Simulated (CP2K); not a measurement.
# RM1 run of C3H4ClF (SMILES C=C(Cl)CF)

What is the vertical electron affinity of C3H4ClF at RM1? 

The calculation is run with CP2K 2026.2.

## Step 1: The system as given

The species is C3H4ClF (9 atoms), meant as a singlet with charge 0. SMILES: `C=C(Cl)CF`. The shape is that of a GFN2-xTB optimisation. This is one conformer, not always the lowest.

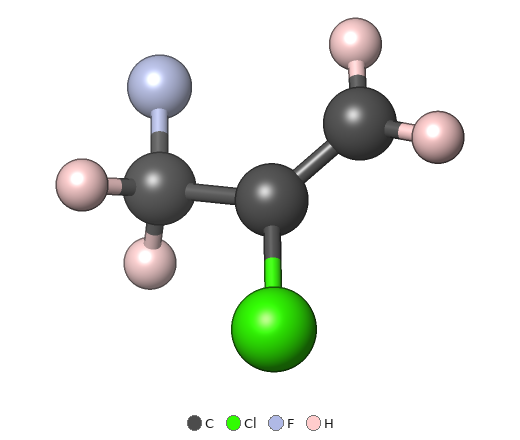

Viewed from a chosen angle; carbon dark grey, chlorine green, fluorine light blue, hydrogen pink.

## Step 2: The energy at RM1

gas.inp

```
&GLOBAL
    PROJECT_NAME gas
    RUN_TYPE ENERGY
    PRINT_LEVEL MEDIUM
&END GLOBAL
&FORCE_EVAL
    METHOD Quickstep
    &DFT
        CHARGE 0
        MULTIPLICITY 1
        &QS
            METHOD RM1
            EPS_DEFAULT 1.0E-10
            &SE
                &COULOMB
                    CUTOFF [angstrom] 50
                    RC_RANGE [angstrom] 0
                &END COULOMB
                &EXCHANGE
                    CUTOFF [angstrom] 50
                    RC_RANGE [angstrom] 0
                &END EXCHANGE
            &END SE
        &END QS
        &POISSON
            PERIODIC NONE
            POISSON_SOLVER ANALYTIC
        &END POISSON
        &SCF
            SCF_GUESS ATOMIC
            EPS_SCF 1.0E-06
            MAX_SCF 30
            &OT ON
                MINIMIZER DIIS
                PRECONDITIONER FULL_ALL
            &END OT
            &OUTER_SCF
                EPS_SCF 1.0E-06
                MAX_SCF 8
            &END OUTER_SCF
        &END SCF
        &PRINT
            &MOMENTS
                PERIODIC F
                REFERENCE COM
                MAX_MOMENT 1
            &END MOMENTS
            &MO_CUBES
                NLUMO 5
                NHOMO -1
                WRITE_CUBE F
            &END MO_CUBES
            &HIRSHFELD OFF
            &END HIRSHFELD
        &END PRINT
    &END DFT
    &SUBSYS
        &CELL
            ABC [angstrom] 15.8 15 15.3
            PERIODIC NONE
        &END CELL
        &COORD
            SCALED T
            C    0.52835475   0.56599100   0.42653268
            C    0.52806044   0.50292167   0.48655817
            Cl   0.61920475   0.44610167   0.51614706
            C    0.45232437   0.47130833   0.53696209
            F    0.38079525   0.51596233   0.51224118
            H    0.47058070   0.59983900   0.40980654
            H    0.58508829   0.58539233   0.39280719
            H    0.44102753   0.40016100   0.52533987
            H    0.46096487   0.48283767   0.60719281
        &END COORD
    &END SUBSYS
&END FORCE_EVAL
```

Run with:

```sh
$ OMP_NUM_THREADS=1 cp2k.psmp gas.inp > gas.out
```

Log:

```text
CP2K| version string:                                       CP2K version 2026.2
[...]
 GLOBAL| Method name                                                        CP2K
[...]
 GLOBAL| Run type                                                         ENERGY
[...]
                             - Atoms:                                          9
[...]
                             - Spherical basis functions:                     24
[...]
 Number of electrons:                                                         30
[...]
     1 OT DIIS     0.15E+00    0.0     0.31441571       -43.1288956713 -4.31E+01
[...]
     4 OT DIIS     0.15E+00    0.0     0.00000033       -47.9098146919 -1.61E-10
  *** SCF run converged in     4 steps ***
  Core-core repulsion energy [eV]:                           2204.07459329270523
  Core Hamiltonian energy [eV]:                             -2123.89074656877165
  Two-electron integral energy [eV]:                        -2767.75240960226711
  Electronic energy [eV]:                                   -3507.76695136990475
  Total energy [eV]:                                        -1303.69235807719997
  Atomic reference energy [eV]:                              1301.85570947578390
  Heat of formation [kcal/mol]:                               -42.35412627905541
[...]
 SE_DIPOLE| Moment [Debye]         -0.06753903      -0.07900318       0.06662819
 SE_DIPOLE| Derivative [a.u.]       0.00000000       0.00000000       0.00000000
 *** WARNING in qs_scf_post_se.F:140 :: Printing of MO cube files not ***
 *** implemented for Semi-Empirical method.                           ***
 ENERGY| Total FORCE_EVAL ( QS ) energy [hartree]            -47.909814691879006
[...]
```

Run time: 0.78 s. Hardware: 1 thread of Arm Neoverse V1, shared host.

## Step 3: The doublet anion at the same level

molecule.inp

```
&GLOBAL
 PROJECT_NAME molecule
 RUN_TYPE ENERGY
 PRINT_LEVEL MEDIUM
&END GLOBAL
&FORCE_EVAL
 METHOD QUICKSTEP
 &DFT
  CHARGE -1
  MULTIPLICITY 2
  SPIN_POLARIZED T
  &QS
   METHOD RM1
   EPS_DEFAULT 1.0E-10
   &SE
    &COULOMB
     CUTOFF [angstrom] 50
     RC_RANGE [angstrom] 0
    &END COULOMB
    &EXCHANGE
     CUTOFF [angstrom] 50
     RC_RANGE [angstrom] 0
    &END EXCHANGE
   &END SE
  &END QS
  &POISSON
   PERIODIC NONE
   POISSON_SOLVER ANALYTIC
  &END POISSON
  &SCF
   SCF_GUESS ATOMIC
   EPS_SCF 1.0E-06
   MAX_SCF 100
   ADDED_MOS 2
   &DIAGONALIZATION
    ALGORITHM STANDARD
   &END DIAGONALIZATION
   &MIXING
    METHOD DIRECT_P_MIXING
    ALPHA 0.4
   &END MIXING
  &END SCF
  &PRINT
   &MOMENTS
    PERIODIC F
    REFERENCE COM
    MAX_MOMENT 1
   &END MOMENTS
   &MO ON
    ENERGIES T
    OCCUPATION_NUMBERS T
    NDIGITS 6
    &EACH
     QS_SCF 0
    &END EACH
    ADD_LAST NUMERIC
   &END MO
   &HIRSHFELD OFF
   &END HIRSHFELD
  &END PRINT
 &END DFT
 &SUBSYS
  &CELL
   ABC 15.8 15 15.3
   PERIODIC NONE
  &END CELL
  &COORD
   SCALED T
   C    0.52835475   0.56599100   0.42653268
   C    0.52806044   0.50292167   0.48655817
   Cl   0.61920475   0.44610167   0.51614706
   C    0.45232437   0.47130833   0.53696209
   F    0.38079525   0.51596233   0.51224118
   H    0.47058070   0.59983900   0.40980654
   H    0.58508829   0.58539233   0.39280719
   H    0.44102753   0.40016100   0.52533987
   H    0.46096487   0.48283767   0.60719281
  &END COORD
 &END SUBSYS
&END FORCE_EVAL
```

Run with:

```sh
$ OMP_NUM_THREADS=1 cp2k.psmp -i molecule.inp > molecule.out 2>&1
```

Log:

```text
CP2K| version string:                                       CP2K version 2026.2
[...]
 GLOBAL| Method name                                                        CP2K
[...]
 GLOBAL| Run type                                                         ENERGY
[...]
                             - Atoms:                                          9
[...]
                             - Spherical basis functions:                     24
[...]
 Number of electrons:                                                         16
[...]
     1 P_Mix/Diag. 0.40E+00    0.0     0.39282664       -41.8835841391 -4.19E+01
[...]
    24 DIIS/Diag.  0.28E-06    0.0     0.00000075       -47.9162771996 -5.09E-12
  *** SCF run converged in    24 steps ***
  Core-core repulsion energy [eV]:                           2204.07459329270523
  Core Hamiltonian energy [eV]:                             -2171.16748046239582
  Two-electron integral energy [eV]:                        -2673.55064937224643
  Electronic energy [eV]:                                   -3507.94280514851926
  Total energy [eV]:                                        -1303.86821185581402
  Atomic reference energy [eV]:                              1301.85570947578390
  Heat of formation [kcal/mol]:                               -46.40941107350400
[...]
 SE_DIPOLE| Moment [Debye]          2.64941569       0.34686430      -1.03197058
 SE_DIPOLE| Derivative [a.u.]       0.00000000       0.00000000       0.00000000
 ENERGY| Total FORCE_EVAL ( QS ) energy [hartree]            -47.916277199612573
[...]
```

It took 0.3 s on 1 thread of Arm Neoverse V1, shared host.

## Step 4: What came out

At RM1:

```
                                         quantity           value
                    singlet C3H4ClF: total energy    -47.90981 Eh
                   singlet C3H4ClF: dipole moment          0.12 D
               singlet C3H4ClF: heat of formation  -42.4 kcal/mol
                      doublet anion: total energy    -47.91628 Eh
doublet anion: HOMO energy (highest over α and β)        -0.82 eV
 doublet anion: LUMO energy (lowest over α and β)         7.40 eV
                 doublet anion: heat of formation  -46.4 kcal/mol
vertical electron affinity (to the doublet anion)        0.176 eV
```

What this shows: At fixed nuclei the extra electron is bound by 0.18 eV (17.0 kJ/mol). A minimal valence basis can't be trusted even for the sign of an electron affinity.
